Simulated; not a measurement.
GePH$_{5}$Cl$_{2}$: geometry relaxation (part 1 of 2)

GePH$_{5}$Cl$_{2}$, computed with RKS B3LYP/def2-SVP.

The input holds or restrains some coordinates. It belongs to a series of runs on one base structure; here: pulled along the bonds that form and break, towards end B. Figures and captions count atoms from 1; the log counts them from 0 in places.

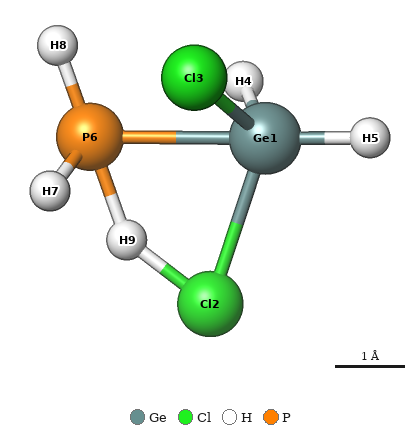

**Figure 1.** The structure as given in the input (ball-and-stick view, seen at a tilt; atoms are numbered from 1 in the order of the input). Sticks mark near contacts. Bond lengths as drawn: Cl–Ge 2.22 to 2.57 Å, Cl–H 1.54 Å, Ge–H 1.55 Å, Ge–P 2.57 Å and H–P 1.42 to 1.60 Å.

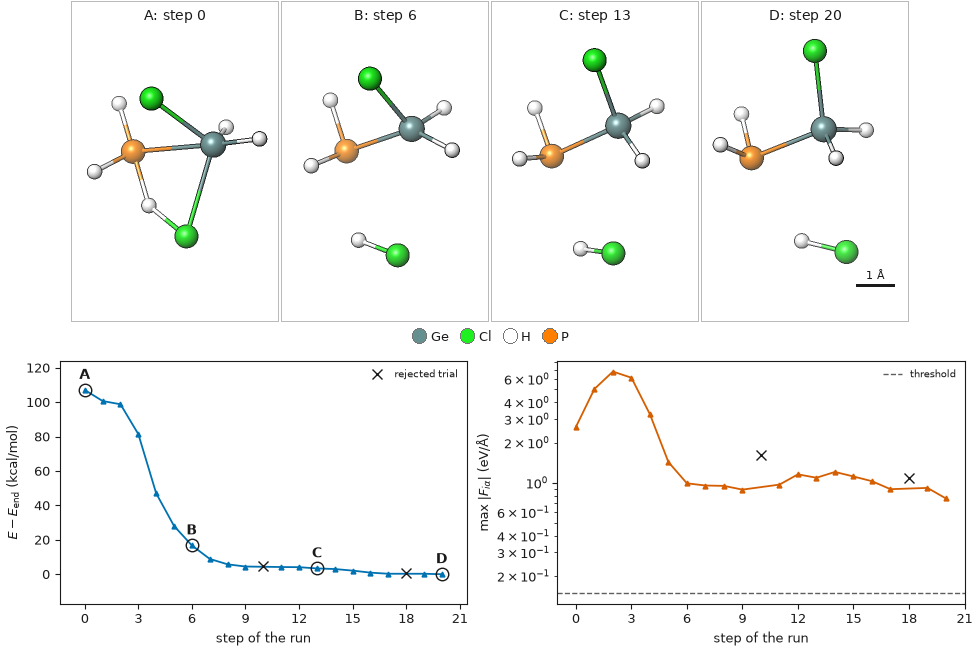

**Figure 2.** Frames of the restrained relaxation (ball-and-stick view, seen at a tilt) above the curves, on which the letters mark them (the first geometry is step 0 here and step 1 in the log).

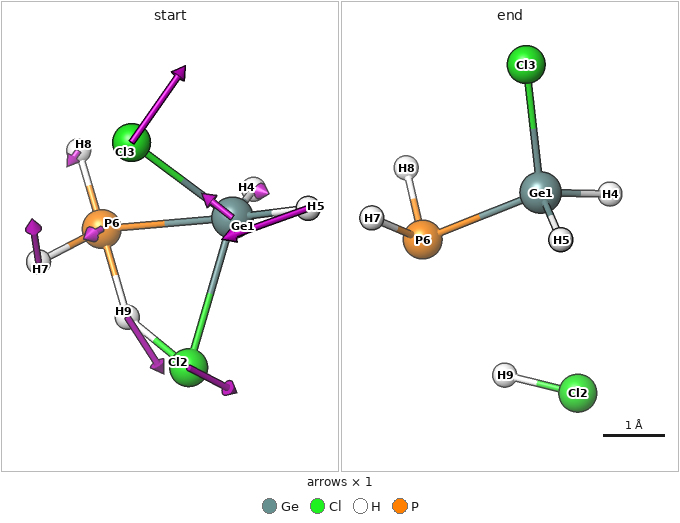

**Figure 3.** Before (left) and after (right) the restrained relaxation, at one scale (ball-and-stick view, seen at a tilt). The pink arrows give the displacements, at true length. Cl3 moves most after the best rigid fit: 1.60 Å. By element the largest moves are Cl 1.60 Å, H 1.55 Å, Ge 0.68 Å, P 0.50 Å. Distances before and after: P6–H9 1.601 → 2.619 Å, Ge1–Cl2 2.570 → 3.426 Å, Ge1–P6 2.570 → 2.291 Å, Cl2–H9 1.538 → 1.337 Å. Bonds break: Ge1–Cl2 (2.57 → 3.43 Å), P6–H9 (1.60 → 2.62 Å). Among the angles that change: H5–Ge1–P6 176.5° → 110.9°, Cl3–Ge1–P6 67.1° → 110.0°, H4–Ge1–P6 72.9° → 110.4°. The energy falls by 107.1 kcal/mol in 20 geometry steps. The largest force component goes from 2.6 to 0.76 eV/Å. The line search rejected the trial steps at points 10, 18 (counted from 0) and went back. (Atoms are counted from 1 in the order of the input.)

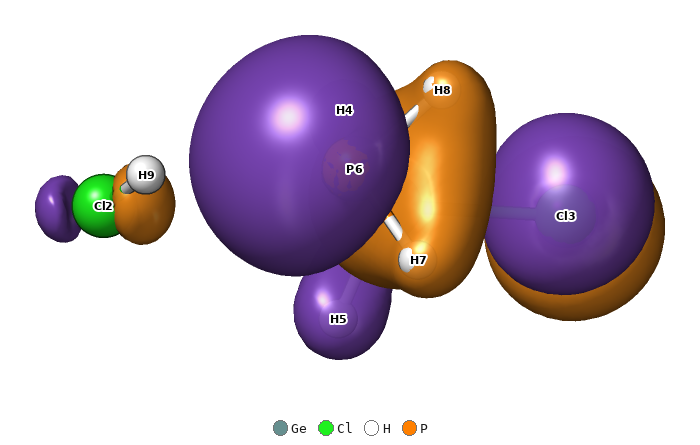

**Figure 4.** The HOMO at ±0.08 Å⁻³ᐟ² (orange and purple are the two phases), seen from the side. Its energy is −7.53 eV.

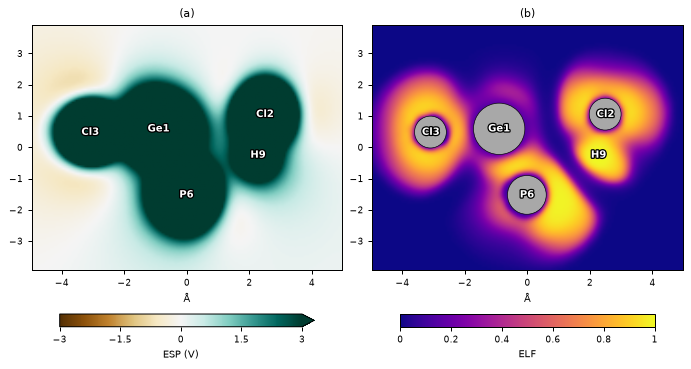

**Figure 5.** (a) molecular electrostatic potential; (b) electron localisation function on the plane of atoms Cl3, Ge1 and P6. Grey discs, where drawn, cover atomic cores. Atoms in the plane: Ge, Cl, P and H. Ge–Cl (2.20 Å): the ELF peaks at about 0.85 in the valence shell of Cl, 0.9 Å from its nucleus, and is about 0.65 at the midpoint. Ge–P (2.29 Å): the ELF peaks at about 0.90 between the atoms (a covalent bond).

The input that produced these results follows, with the program's output.

**The input**
```yaml
crystal:
  periodic: [false, false, false]
  atoms:
    - { symbol: Ge, position_ang: [0.0, 0.0, 0.0] }
    - { symbol: Cl, position_ang: [0.0, 0.0, 2.57] }
    - { symbol: Cl, position_ang: [2.0935, 0.0, -0.7393] }
    - { symbol: H, position_ang: [-0.73, 1.2648, -0.5162] }
    - { symbol: H, position_ang: [-0.73, -1.2648, -0.5162] }
    - { symbol: P, position_ang: [1.3478, 2.0326, 0.8104] }
    - { symbol: H, position_ang: [2.4401, 1.5915, 1.6033] }
    - { symbol: H, position_ang: [1.8381, 2.7536, -0.3104] }
    - { symbol: H, position_ang: [0.8047, 1.2136, 2.0743] }
basis:
  gaussian: { orbitals: def2-SVP }
hamiltonian:
  xc: b3lyp
relax:
  f_tol: 0.15
  max_steps: 25
  restrain:
    - { distance: [0, 5], at: 2.27, k: 30.0 }
    - { distance: [8, 1], at: 1.37, k: 30.0 }
    - { distance: [0, 1], at: 3.42, k: 30.0 }
    - { distance: [8, 5], at: 2.62, k: 30.0 }
output:
  orbitals: {}
```

Launched with:
```bash
dft run input.yaml --threads 4 --pin off --max-ram 5120MiB --backend cpu --events-out ev --progress --plain --runs-dir out
```

**What the program printed**
```
The last accepted step is kept in [file] (removed where the run ends without a failure and the disk answers)
Engine: dft, aarch64-unknown-linux-gnu
Functional definition: B3LYP
  parameter a0 = 0.2
  parameter ax = 0.72
  parameter ac = 0.81
  exchange = (1 - a0 - ax)*slater_x + ax*b88_x + a0*exact_x
  correlation = (1 - ac)*vwn_rpa_c + ac*lyp_c
1135 factors; integrals over basis functions are off by at most 3.6e-4 eV
mean field evaluation 1: about -90913.5243 eV, gradient 2.6e1 eV
mean field evaluation 2: about -90904.3125 eV, gradient 5.6e1 eV
mean field evaluation 4: about -90915.0576 eV, gradient 3.3e0 eV
mean field evaluation 8: about -90915.1033 eV, gradient 5.2e-2 eV
mean field evaluation 16: about -90915.1033 eV, gradient 7.1e-5 eV
mean field -90915.10326831 eV, -3341.0684206399 hartree, gradient 7.1e-5 eV, S^2 0.000000; 0 other end points of the search recorded, 0 dependent functions left out
the calculation of the forces begins
reference -90915.10351579 eV, -3341.0684297348 hartree; 43, 43 occupied and 68, 68 virtual orbitals, 1135 factors
relax step   1: F+E_penalty+E_count = -90915.10326831 eV  Δ(F+E_penalty+E_count) = +0.000e0 eV  max|allowed force component| = 2.619e0 eV/Å  E_restraint = 28.18748327 eV  max|allowed force component, restraints' pulls added| = 2.671e1 eV/Å  Δτ_max = 0.0000 Å  (28 SCF iters, accepted)
  distance Ge 0 - P 5 = 2.5700 Å
  distance H 8 - Cl 1 = 1.5382 Å
  distance Ge 0 - Cl 1 = 2.5700 Å
  distance H 8 - P 5 = 1.6010 Å
these checks for a lower state are left out or cut short: starts, cluster_reference, orbital_swaps, neighbouring_geometries, increment
1135 factors; integrals over basis functions are off by at most 2.6e-4 eV
mean field -90915.38161752 eV, -3341.0786497848 hartree, gradient 9.9e-6 eV, S^2 0.000000; 0 other end points of the search recorded, 0 dependent functions left out
[... from here on the field's lines of each further geometry are left out, up to the last ...]
relax step   2: F+E_penalty+E_count = -90915.38161752 eV  Δ(F+E_penalty+E_count) = -2.783e-1 eV  max|allowed force component| = 5.041e0 eV/Å  E_restraint = 13.29483944 eV  max|allowed force component, restraints' pulls added| = 1.885e1 eV/Å  Δτ_max = 0.1947 Å  (35 SCF iters, accepted)
relax step   3: F+E_penalty+E_count = -90915.46358564 eV  Δ(F+E_penalty+E_count) = -8.197e-2 eV  max|allowed force component| = 6.811e0 eV/Å  E_restraint = 5.04201221 eV  max|allowed force component, restraints' pulls added| = 1.083e1 eV/Å  Δτ_max = 0.1947 Å  (31 SCF iters, accepted)
relax step   4: F+E_penalty+E_count = -90916.21694405 eV  Δ(F+E_penalty+E_count) = -7.534e-1 eV  max|allowed force component| = 6.123e0 eV/Å  E_restraint = 1.21690938 eV  max|allowed force component, restraints' pulls added| = 4.692e0 eV/Å  Δτ_max = 0.1946 Å  (32 SCF iters, accepted)
relax step   5: F+E_penalty+E_count = -90917.70954862 eV  Δ(F+E_penalty+E_count) = -1.493e0 eV  max|allowed force component| = 3.260e0 eV/Å  E_restraint = 0.17848851 eV  max|allowed force component, restraints' pulls added| = 1.735e0 eV/Å  Δτ_max = 0.1949 Å  (29 SCF iters, accepted)
relax step   6: F+E_penalty+E_count = -90918.53140169 eV  Δ(F+E_penalty+E_count) = -8.219e-1 eV  max|allowed force component| = 1.428e0 eV/Å  E_restraint = 0.04933571 eV  max|allowed force component, restraints' pulls added| = 7.970e-1 eV/Å  Δτ_max = 0.1948 Å  (27 SCF iters, accepted)
relax step   7: F+E_penalty+E_count = -90919.02260569 eV  Δ(F+E_penalty+E_count) = -4.912e-1 eV  max|allowed force component| = 9.899e-1 eV/Å  E_restraint = 0.04114082 eV  max|allowed force component, restraints' pulls added| = 7.849e-1 eV/Å  Δτ_max = 0.2000 Å  (27 SCF iters, accepted)
relax step   8: F+E_penalty+E_count = -90919.36154161 eV  Δ(F+E_penalty+E_count) = -3.389e-1 eV  max|allowed force component| = 9.530e-1 eV/Å  E_restraint = 0.03301094 eV  max|allowed force component, restraints' pulls added| = 4.663e-1 eV/Å  Δτ_max = 0.2000 Å  (27 SCF iters, accepted)
relax step   9: F+E_penalty+E_count = -90919.49780358 eV  Δ(F+E_penalty+E_count) = -1.363e-1 eV  max|allowed force component| = 9.471e-1 eV/Å  E_restraint = 0.02985583 eV  max|allowed force component, restraints' pulls added| = 2.374e-1 eV/Å  Δτ_max = 0.2000 Å  (27 SCF iters, accepted)
relax step  10: F+E_penalty+E_count = -90919.55305105 eV  Δ(F+E_penalty+E_count) = -5.525e-2 eV  max|allowed force component| = 8.879e-1 eV/Å  E_restraint = 0.03404823 eV  max|allowed force component, restraints' pulls added| = 2.020e-1 eV/Å  Δτ_max = 0.2000 Å  (27 SCF iters, accepted)
relax step  11: F+E_penalty+E_count = -90919.53490087 eV  Δ(F+E_penalty+E_count) = +1.815e-2 eV  max|allowed force component| = 1.604e0 eV/Å  E_restraint = 0.02032490 eV  max|allowed force component, restraints' pulls added| = 1.345e0 eV/Å  Δτ_max = 0.1986 Å  (27 SCF iters, rejected (line search))
relax step  12: F+E_penalty+E_count = -90919.56561744 eV  Δ(F+E_penalty+E_count) = -1.257e-2 eV  max|allowed force component| = 9.681e-1 eV/Å  E_restraint = 0.03084029 eV  max|allowed force component, restraints' pulls added| = 1.149e-1 eV/Å  Δτ_max = 0.0993 Å  (26 SCF iters, accepted)
relax step  13: F+E_penalty+E_count = -90919.56954091 eV  Δ(F+E_penalty+E_count) = -3.923e-3 eV  max|allowed force component| = 1.156e0 eV/Å  E_restraint = 0.02363082 eV  max|allowed force component, restraints' pulls added| = 3.427e-1 eV/Å  Δτ_max = 0.0976 Å  (24 SCF iters, accepted)
relax step  14: F+E_penalty+E_count = -90919.60094031 eV  Δ(F+E_penalty+E_count) = -3.140e-2 eV  max|allowed force component| = 1.090e0 eV/Å  E_restraint = 0.02513571 eV  max|allowed force component, restraints' pulls added| = 2.186e-1 eV/Å  Δτ_max = 0.1497 Å  (26 SCF iters, accepted)
relax step  15: F+E_penalty+E_count = -90919.61631020 eV  Δ(F+E_penalty+E_count) = -1.537e-2 eV  max|allowed force component| = 1.205e0 eV/Å  E_restraint = 0.02911938 eV  max|allowed force component, restraints' pulls added| = 5.728e-1 eV/Å  Δτ_max = 0.1066 Å  (26 SCF iters, accepted)
relax step  16: F+E_penalty+E_count = -90919.65616007 eV  Δ(F+E_penalty+E_count) = -3.985e-2 eV  max|allowed force component| = 1.114e0 eV/Å  E_restraint = 0.02736671 eV  max|allowed force component, restraints' pulls added| = 4.208e-1 eV/Å  Δτ_max = 0.1930 Å  (27 SCF iters, accepted)
relax step  17: F+E_penalty+E_count = -90919.70703099 eV  Δ(F+E_penalty+E_count) = -5.087e-2 eV  max|allowed force component| = 1.027e0 eV/Å  E_restraint = 0.02322722 eV  max|allowed force component, restraints' pulls added| = 2.730e-1 eV/Å  Δτ_max = 0.1997 Å  (26 SCF iters, accepted)
relax step  18: F+E_penalty+E_count = -90919.73532396 eV  Δ(F+E_penalty+E_count) = -2.829e-2 eV  max|allowed force component| = 8.947e-1 eV/Å  E_restraint = 0.02339157 eV  max|allowed force component, restraints' pulls added| = 9.942e-2 eV/Å  Δτ_max = 0.1998 Å  (26 SCF iters, accepted)
relax step  19: F+E_penalty+E_count = -90919.72143944 eV  Δ(F+E_penalty+E_count) = +1.388e-2 eV  max|allowed force component| = 1.092e0 eV/Å  E_restraint = 0.01368831 eV  max|allowed force component, restraints' pulls added| = 8.740e-1 eV/Å  Δτ_max = 0.1938 Å  (26 SCF iters, rejected (line search))
relax step  20: F+E_penalty+E_count = -90919.73524799 eV  Δ(F+E_penalty+E_count) = +7.597e-5 eV  max|allowed force component| = 9.145e-1 eV/Å  E_restraint = 0.01838619 eV  max|allowed force component, restraints' pulls added| = 2.916e-1 eV/Å  Δτ_max = 0.0960 Å  (26 SCF iters, accepted)
the calculation of the forces begins
reference -90919.74778754 eV, -3341.2391035735 hartree; 43, 43 occupied and 68, 68 virtual orbitals, 1134 factors
relax step  21: F+E_penalty+E_count = -90919.74752692 eV  Δ(F+E_penalty+E_count) = -1.228e-2 eV  max|allowed force component| = 7.619e-1 eV/Å  E_restraint = 0.02402915 eV  max|allowed force component, restraints' pulls added| = 3.003e-2 eV/Å  Δτ_max = 0.0999 Å  (26 SCF iters, accepted)
  distance Ge 0 - P 5 = 2.2914 Å
  distance H 8 - Cl 1 = 1.3367 Å
  distance Ge 0 - Cl 1 = 3.4261 Å
  distance H 8 - P 5 = 2.6194 Å
1134 factors; integrals over basis functions are off by at most 3.1e-4 eV
mean field evaluation 160: about -90918.9013 eV, gradient 2.3e1 eV
mean field -90919.74752692 eV, -3341.2390939960 hartree, gradient 1.1e-5 eV, S^2 0.000000; 1 other end points of the search recorded, 0 dependent functions left out
the calculation of the forces begins
reference -90919.74778754 eV, -3341.2391035735 hartree; 43, 43 occupied and 68, 68 virtual orbitals, 1134 factors
Total energy: -90919.74778754 eV, -3341.2391035735 hartree
Atom 0 at     0.549661     0.316381    -0.240152 Å, force    -0.227094    -0.422877    -0.517098 eV/Å
Atom 1 at    -1.041990     0.262577     2.793345 Å, force     0.597307     0.761863     0.191051 eV/Å
Atom 2 at     1.498098     0.147024    -2.218390 Å, force    -0.004207    -0.001760     0.008729 eV/Å
Atom 3 at    -0.892888     0.777493    -0.499421 Å, force    -0.000059    -0.003658     0.000448 eV/Å
Atom 4 at     0.627753    -1.077658     0.397043 Å, force     0.007216    -0.006089    -0.007770 eV/Å
Atom 5 at     1.663279     1.860738     1.034732 Å, force     0.320094     0.427186     0.359471 eV/Å
Atom 6 at     2.946272     1.254910     0.893036 Å, force    -0.001801     0.006702    -0.006839 eV/Å
Atom 7 at     1.852572     2.802866    -0.018407 Å, force    -0.005237    -0.003394     0.007030 eV/Å
Atom 8 at    -0.138557     1.246970     2.834112 Å, force    -0.686221    -0.757973    -0.035022 eV/Å
Dipole moment:     0.096294     0.231118     0.286876 e Å
```

**Trajectory as extended XYZ (Å, eV, eV/Å), 21 frames, from step=1 to step=21**
```
9
Properties=species:S:1:pos:R:3:forces:R:3 step=1 energy=-90915.10327
Ge    0.0000    0.0000    0.0000    0.9953   1.8034  -0.2997
Cl    0.0000    0.0000    2.5700   -0.1670  -0.4107   0.4806
Cl    2.0935    0.0000   -0.7393    1.0612  -2.6191  -2.4375
H    -0.7300    1.2648   -0.5162   -0.8074  -0.3532  -0.5146
H    -0.7300   -1.2648   -0.5162    0.1568  -0.2182   0.5884
P     1.3478    2.0326    0.8104   -0.5323   1.5639   1.8224
H     2.4401    1.5915    1.6033    0.9935   0.1092  -0.8810
H     1.8381    2.7536   -0.3104    0.1307   0.0087   0.2872
H     0.8047    1.2136    2.0743   -1.8308   0.1159   0.9541
```

Time and hardware: the B3LYP/def2-SVP relaxation behind this (9 atoms in its input) took 44 s (wall time) on 4 threads of Arm Neoverse V2, with a peak memory of 0.28 GiB. The host was shared, and the program was a development build.
